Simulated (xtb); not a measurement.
Polarizability calculation, with input and output: CH6SbSi

- system: CH6SbSi, multiplicity 2, SMILES [CH3][Sb][SiH3]
- method: PTB (xtb 6.7.1 later snapshot)

The geometry comes from this level: PBE0-D4/def2-TZVP.

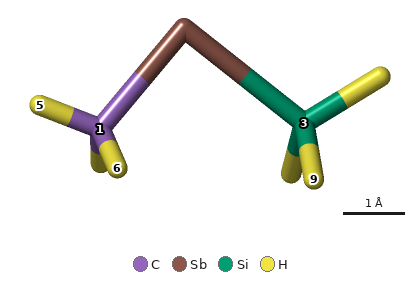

**Figure 1.** The input geometry (stick view, seen at a tilt; atoms are numbered from 1 in the order of the input). Sticks mark near contacts.

## Input file (geom.xyz)
```
9
start
C     -0.835300     1.071300    -1.062800
Sb     1.282800     0.631200    -0.888400
Si     0.872400    -1.041300     1.012200
H     -1.383500     0.161800    -1.310500
H     -0.980100     1.808900    -1.851100
H     -1.210600     1.468800    -0.119300
H      2.151900    -1.642700     1.474500
H     -0.029500    -2.137500     0.558000
H      0.220400    -0.366700     2.170300
```

Run on 1 thread of Arm Neoverse V2, 24 GiB of memory available, shared host.

Launch command:
```bash
xtb geom.xyz --ptb --alpha --uhf 1 | tee out.txt
```

## Output
```
* xtb version 6.7.1
   ID    Z sym.   atoms
    1    6 C      1
    2   51 Sb     2
    3   14 Si     3
    4    1 H      4-9

           -------------------------------------------------
          |                Calculation Setup                |
           -------------------------------------------------

          program call               : xtb geom.xyz --ptb --alpha --uhf 1
          coordinate file            : geom.xyz
          omp threads                :                     1

           -------------------------------------------------
          |                      P T B                      |
           -------------------------------------------------

                              @@@ @

          ...................................................
          :                      SETUP                      :
          :.................................................:
          :  # atomic orbitals                  69          :
          :  # shells                           33          :
          :  # electrons                        19          :
          :  # open shells                       1          :
          :  max. iterations                     2          :
          :  Hamiltonian                       PTB          :
          :  PC potential                    false          :
          :  electronic temp.          300.0000000     K    :
          :  -> integral cutoff          0.2500000E+02      :
          :  verbosity level                     2          :
          ...................................................

          --- Calculation progress: ---
              1st iteration...
              2nd iteration...
          --- Two-step SCF done. ---

           -------------------------------------------------
          |                Property Printout                |
           -------------------------------------------------

    * Orbital Energies and Occupations

         #    Occupation            Energy/Eh            Energy/eV
      -------------------------------------------------------------
         1        2.0000           -0.8646583             -23.5286
         2        2.0000           -0.7378329             -20.0775
         3        2.0000           -0.6206822             -16.8896
         4        2.0000           -0.5034827             -13.7005
         5        2.0000           -0.4985061             -13.5650
         6        2.0000           -0.4234974             -11.5240
         7        2.0000           -0.4048960             -11.0178
         8        2.0000           -0.3816799             -10.3860
         9        2.0000           -0.3461530              -9.4193
        10        1.0000           -0.1342137              -3.6521 (HOMO)
        11                          0.1403703               3.8197 (LUMO)
        12                          0.2203256               5.9954
        13                          0.2463970               6.7048
        14                          0.2476446               6.7388
        15                          0.2798003               7.6138
        16                          0.3153063               8.5799
        17                          0.3198303               8.7030
        18                          0.3370609               9.1719
        19                          0.3708235              10.0906
        20                          0.3870687              10.5327
        21                          0.4367654              11.8850
       ...                                ...                  ...
        69                        117.5971355            3199.9809
      -------------------------------------------------------------
                  HL-Gap            0.2745841 Eh            7.4718 eV
             Fermi-level            0.0000000 Eh            0.0000 eV

    * Atomic partial charges (q)     Shell populations (p)
    ------------------------------------------------------------------------------------
      #  sym   q                     1          2          3          4          5
    ------------------------------------------------------------------------------------
      1  C    -0.32181               0.57012    0.29799    2.18613    1.08543    0.18214
      2  Sb    0.29471               1.06216    0.51421    2.05876    0.89689    0.17326
      3  Si    0.23874               0.71745    0.22562    1.95516    0.60743    0.25560
      4  H     0.01779               0.67472    0.14829    0.15920
      5  H     0.01777               0.67934    0.14494    0.15795
      6  H     0.01783               0.67475    0.14824    0.15918
      7  H    -0.09050               0.77364    0.24413    0.07273
      8  H    -0.08728               0.76943    0.24356    0.07430
      9  H    -0.08725               0.76947    0.24347    0.07431
    ------------------------------------------------------------------------------------
      total:   0.00000

Wiberg/Mayer (AO) data.
largest (>0.10) Wiberg bond orders for each atom

 ---------------------------------------------------------------------------
     #   Z sym  total        # sym  WBO       # sym  WBO       # sym  WBO
 ---------------------------------------------------------------------------
     1   6      4.053 --     2      1.035     5      1.008     6      0.999
                             4      0.998
     2  51      2.099 --     1      1.035     3      0.902
     3  14      3.769 --     7      0.975     8      0.949     9      0.949
                             2      0.902
     4   1      1.066 --     1      0.998
     5   1      1.048 --     1      1.008
     6   1      1.066 --     1      0.999
     7   1      1.043 --     3      0.975
     8   1      1.032 --     3      0.949
     9   1      1.032 --     3      0.949
 ---------------------------------------------------------------------------

Topologies differ in total number of bonds
Writing topology from bond orders to xtbtopo.mol

 --------------------------------------
    Molecular dipole moment (a.u.)
    X        Y        Z
 --------------------------------------
   -0.1207   0.1144  -0.1082
 --------------------------------------
    Total dipole moment (a.u. / Debye):
    0.1984   0.5042

 --------------------------------------
    Molecular quadrupole tensor: (a.u.)
         X         Y         Z
    X   -0.9277
    Y   -0.2871    0.6530
    Z    1.1722    2.5450    0.2747

 --------------------------------------
    Numerical polarizability tensor: (a.u.)
         X         Y         Z
    X   72.7614   -3.6016    1.0654
    Y   -3.6016   68.3932  -16.3687
    Z    1.0654  -16.3687   70.9012
 --------------------------------------
    Total isotropic dipole polarizability (a.u. / Å³):
   70.6853  10.4745

------------------------------------------------------------------------
------------------------------------------------------------------------
 total:
 *  cpu-time:     0 d,  0 h,  0 min,  0.019 sec
 * ratio c/w:     1.000 speedup
 SCF:
 *  cpu-time:     0 d,  0 h,  0 min,  0.017 sec
 * ratio c/w:     1.000 speedup
```

## Standard error
```
normal termination of xtb
```

## Results in brief

| quantity | value |
| --- | --- |
| outcome | converged |
| electrons treated | 19 |
| dipole moment | 0.50 D |
| peak memory | 0.073 GiB |

## Notes

Further notes kept with the run: no spin polarisation: high-spin states lie too high.
